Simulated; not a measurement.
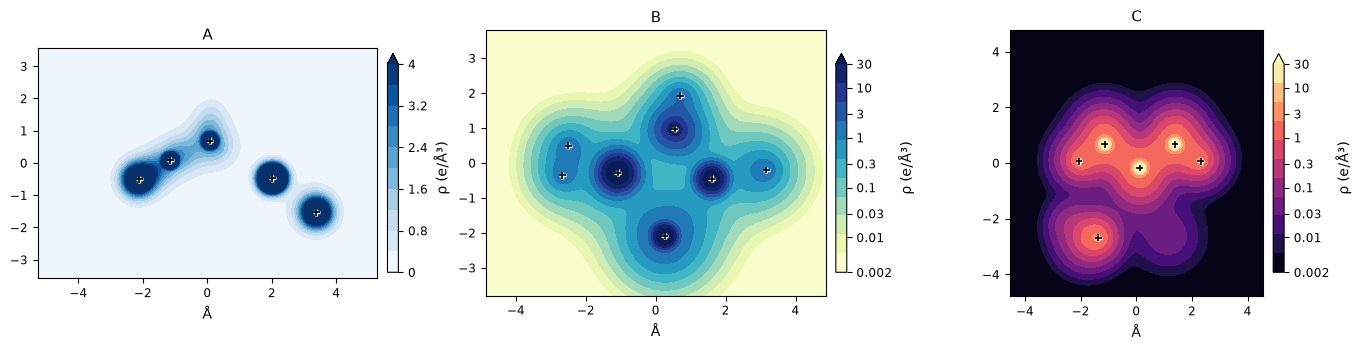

The electron density of 3 systems, each on a plane through atoms (crosses mark nuclei in the plane).

These are results of isolated molecule in a Gaussian basis; Kohn-Sham density functional theory, functional PBE0, not measurements.

System 1: C2HF2MgO (charge +1), the plane of atoms C1, C2 and Mg5. Geometry: B3LYP-D3(BJ)/6-311G**.

```yaml
atoms:
  - { symbol: C, position_ang: [0.5118, -3.6653, -0.4013] }
  - { symbol: C, position_ang: [0.1838, -2.6755, 0.4981] }
  - { symbol: F, position_ang: [-0.6837, -3.1456, 1.5420] }
  - { symbol: F, position_ang: [-3.3670, -0.8870, 0.2600] }
  - { symbol: Mg, position_ang: [-1.8534, -1.6952, 0.5420] }
  - { symbol: O, position_ang: [0.7261, -4.4050, -1.2274] }
  - { symbol: H, position_ang: [1.0070, -2.0769, 0.8803] }
```

System 2: AlCuH4OS, the molecular plane. Geometry: r2SCAN-D4/def2-SVP.

| atom | x (Å) | y (Å) | z (Å) |
| --- | --- | --- | --- |
| Al | -0.5725 | -1.3728 | 1.1635 |
| Cu | 1.1063 | 0.0976 | -0.3417 |
| O | 0.0743 | 0.2571 | 1.4301 |
| S | 0.2823 | -1.9740 | -0.6776 |
| H | 1.9846 | 1.3976 | -0.7066 |
| H | -1.5517 | -1.9525 | 2.2630 |
| H | 2.0963 | 0.8321 | -1.3341 |
| H | -0.0354 | 0.9117 | 2.1272 |

System 3: C3H10OSn (SMILES C[CH](C)[SnH-][OH2+]), the plane of atoms C2, C3 and H11. Geometry: r2SCAN-D4/def2-SVP; core potentials replace the inner electrons of Sn.

| atom | x (Å) | y (Å) | z (Å) |
| --- | --- | --- | --- |
| C | 1.6451 | -0.2643 | 1.2848 |
| C | 0.7441 | -1.3522 | 1.8595 |
| C | -0.7095 | -1.1626 | 1.4322 |
| O | 3.2845 | -2.9593 | 2.7082 |
| Sn | 1.4141 | -3.4197 | 1.2293 |
| H | 1.6481 | -0.2830 | 0.1802 |
| H | 1.3259 | 0.7519 | 1.5894 |
| H | 2.6977 | -0.3728 | 1.6071 |
| H | 0.7883 | -1.3182 | 2.9665 |
| H | -0.8234 | -1.2395 | 0.3351 |
| H | -1.3782 | -1.9131 | 1.8872 |
| H | -1.0990 | -0.1656 | 1.7177 |
| H | 0.6845 | -4.1497 | 2.6902 |
| H | 2.8867 | -2.5056 | 3.4676 |
| H | 3.8716 | -2.3019 | 2.3061 |

> Which map belongs to which system?

Panel A is system 1, C2HF2MgO: the plane holds C, F, Mg and O. C–O (1.13 Å): ρ is about 4.1 e/Å³ halfway. Panel B is system 2, AlCuH4OS: the plane holds Al, Cu, O, S and H. Al–O (1.77 Å): the density is about 0.74 e/Å³ at the midpoint. Panel C is system 3, C3H10OSn: the plane holds C and H. C–C (1.52 Å): the density is about 1.6 e/Å³ at the midpoint.

Time and hardware: 3 timed runs behind this (inputs of 7 to 15 atoms) needed 7.2 to 9 s of wall time each, on 2 threads of Intel Xeon at 2.7 GHz. Launch command: `dft run input.yaml --threads 2 --pin off --max-ram 4350MiB --events-out events.jsonl --progress --plain --runs-dir runs`. The hosts were shared with other jobs. The program was a development build.
